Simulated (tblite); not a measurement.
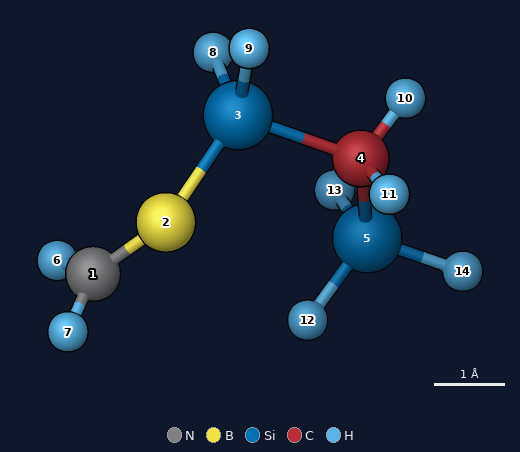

Figure 1. The input geometry (ball-and-stick view, seen at a tilt; atoms are numbered from 1 in the order of the input).

# Frequency calculation of CH9BNSi2

System: CH9BNSi2, multiplicity 2.
Method: GFN2-xTB harmonic vibrations, gas phase (tblite 0.8.0).

It belongs to a series of runs on one base structure; here: H removed from B.

### Input
```
{"job": {"kind": "ir", "xc": "GFN2-xTB", "basis": "xTB"}, "charge": 0, "multiplicity": 2}
N     -2.529251    -0.347938     0.967251
B     -1.828023     0.608034     0.293870
Si    -0.631073     0.756880    -1.196083
C      1.098519     1.206380    -0.493659
Si     1.875819    -0.100151     0.620590
H     -2.548559    -1.333983     0.728531
H     -3.094864    -0.171507     1.786918
H     -0.349806    -0.362658    -2.140669
H     -1.008509     1.854869    -2.119464
H      1.770622     1.413791    -1.326115
H      1.009250     2.141200     0.060646
H      0.982345    -0.381389     1.754298
H      2.086416    -1.347851    -0.120271
H      3.166437     0.343874     1.161990
```

The first line tells a small driver script what to run in tblite; the rest is the geometry in Å.

Launched with:
```bash
OMP_NUM_THREADS=1 python <driver script> task.json out
```

### The program's output
```
mode    cm-1     km/mol
  1      41.8      3.14
  2      59.6      1.77
  3     111.9      0.25
  4     155.1      5.63
  5     177.4      3.44
  6     221.9      3.54
  7     397.2      7.44
  8     468.3     48.00
  9     491.4     23.24
 10     504.2     40.78
 11     560.9      5.29
 12     608.7     15.44
 13     650.9      4.93
 14     669.0    158.19
 15     703.4    164.78
 16     754.4    382.97
 17     799.7    245.37
 18     803.3    224.26
 19     810.7    180.19
 20     828.1    225.40
 21     871.0    292.28
 22     888.1     29.05
 23    1025.0      3.84
 24    1131.4     57.90
 25    1451.7     47.64
 26    1469.2      0.68
 27    1532.7     73.78
 28    1999.1    400.23
 29    2089.6    398.50
 30    2190.5    403.16
 31    2213.5    420.80
 32    2232.8    270.92
 33    2967.2     57.54
 34    2980.9     30.10
 35    3308.5     10.79
 36    3398.3      0.56
```

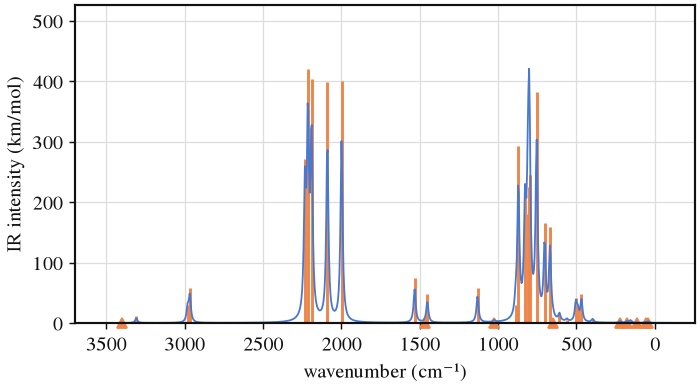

Figure 2. Harmonic infrared spectrum, unscaled: sticks (degenerate modes added up, dark ones marked on the axis) with a Lorentzian envelope of 16 cm⁻¹ full width, scaled to the tallest stick. 36 modes from 42 to 3398 cm⁻¹, none imaginary. The strongest line is at 2214 cm⁻¹ (421 km/mol).

### Results in brief

| quantity | value |
| --- | --- |
| outcome | converged |
| total energy | −387.9271 eV |
| zero-point energy | 59.4240 kcal/mol |
| hardware | 1 CPU thread, shared host |
| peak memory | 0.18 GiB |

Time and hardware: the GFN2-xTB harmonic vibrations run behind this (14 atoms in its input) needed 0.4 s (wall time) on one thread of Arm Neoverse V1. The machine was shared with other jobs, which can slow a run.
